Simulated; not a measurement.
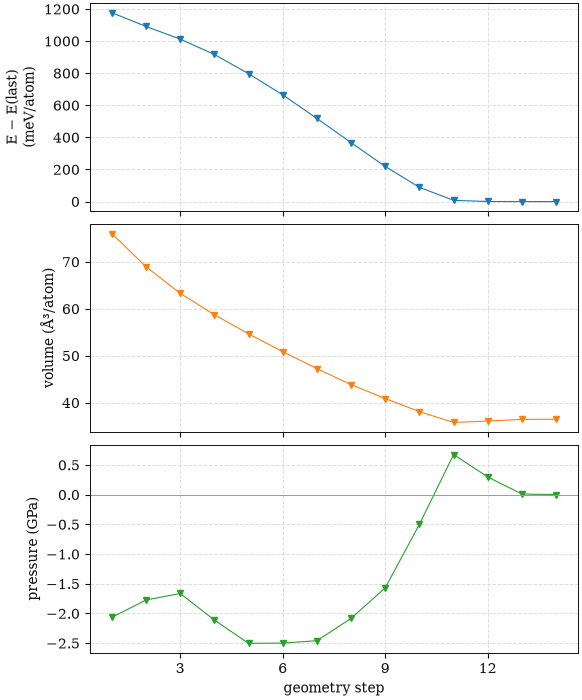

History of a geometry optimisation. Atoms and cell relax. A closing SCF on a freshly chosen basis isn't drawn.

```
crystal:
  lattice:
    - [3.790687, 0.0, 0.0]
    - [-1.895344, 3.282833, 0.0]
    - [0.0, 0.0, 12.216283]
  atoms:
    - { symbol: La, position: [0.33333, 0.66667, 0.25] }
    - { symbol: La, position: [0.66666, 0.33333, 0.75] }
  symmetry: { tolerance: 0.0003 }
kpoints:
  mp_grid: { grid: [6, 6, 2], shift: [0, 0, 0] }
magnetization:
  spin_polarized: true
scf:
  occupations: { method: fermi_dirac, width: 0.025 }
hamiltonian:
  pseudopotentials: { kind: paw }
  xc: pbe
basis:
  ecutwfc: 420
output:
  forces: true
  stress: true
  eigenvalues: true
relax:
  max_steps: 40
  cell: {}
```

Launched with:
```bash
dft run input.yaml --threads 1 --pin off --max-ram 2560MiB --backend cpu --events-out ev --progress --plain --runs-dir out
```

How did the optimisation end?

The optimisation met its thresholds at geometry 14, counting the start as the first. The energy fell by about 1200 meV/atom from the first step to the last. All forces vanish by symmetry, so only the cell moves.

Was the starting cell too large or too small?

The volume shrinks from 76.0 to 36.5 Å³ per atom (−52 %), as the pressure goes from −2.1 GPa to about 0 GPa. The start was expanded.

By which step was nine tenths of the energy gained?

By step 10 of 14.

The electronic state followed here needn't be the lowest one.

Run time: the calculation behind this (2 atoms in its input) took 2.7 min of wall time on one thread of Arm Neoverse V1, with a peak memory of 0.43 GiB. The host was shared, so the time is rough. The program was a development build.
